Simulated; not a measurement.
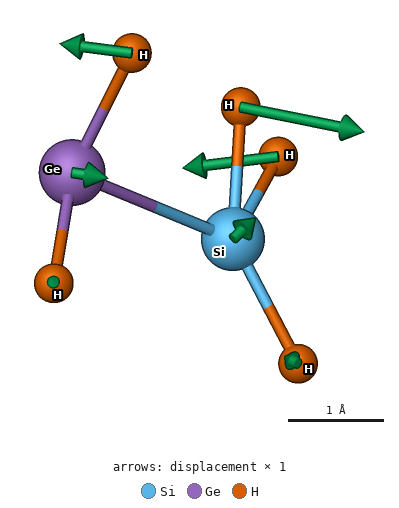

This is a relaxation of GeSiH₅ (charge +1). The starting structure is drawn; green arrows show the displacements, at their true length. The two geometries are superimposed by the best rigid fit.

A ball-and-stick model, seen from a free direction.

Level of theory: RKS PBE-D4/def2-SVP.

Input
```yaml
crystal:
  periodic: [false, false, false]
  atoms:
    - {symbol: Si, position_ang: [-0.346799, -1.238559, 0.056471]}
    - {symbol: Ge, position_ang: [0.282621, 1.080458, -0.081973]}
    - {symbol: H, position_ang: [0.048630, -2.106240, 1.189494]}
    - {symbol: H, position_ang: [-1.154513, -1.973479, -0.943706]}
    - {symbol: H, position_ang: [-0.321310, 1.602733, -1.377839]}
    - {symbol: H, position_ang: [-0.317513, 1.644455, 1.206463]}
    - {symbol: H, position_ang: [0.011384, -1.085491, 1.422002]}
basis:
  gaussian: {orbitals: def2-SVP}
total_charge: 1
hamiltonian: {xc: pbe, dispersion: d4}
relax: {f_tol: 0.03, max_steps: 250}
```

Run as
```bash
dft run in.yaml --threads 2 --pin off --events-out ev --progress --plain --max-ram 4352MiB
```

### Atoms of which element are displaced furthest, and by how much?

Hydrogen: up to 1.43 Å, against 0.40 Å for germanium.

### What happened in the run?

Over 10 geometry steps the energy falls by 3.484 eV. The largest force component goes from 4.1 to 0.013 eV/Å. The atom that moves furthest after the best rigid fit is H7 (1.43 Å). Largest moves by element: H 1.43 Å, Ge 0.40 Å, Si 0.37 Å. Among the contacts that change: Si1–H7 1.420 → 1.500 Å, Ge2–H5 1.522 → 1.552 Å, Ge2–H6 1.529 → 1.552 Å, Si1–H3 1.481 → 1.501 Å. Among the angles between lasting bonds that change: H3–Si1–H7 42.3° → 113.2°, H4–Si1–H7 147.2° → 115.9°, Ge2–Si1–H3 122.6° → 101.0°. The run took 19 s on 2 threads of Arm Neoverse N1, on a shared host.
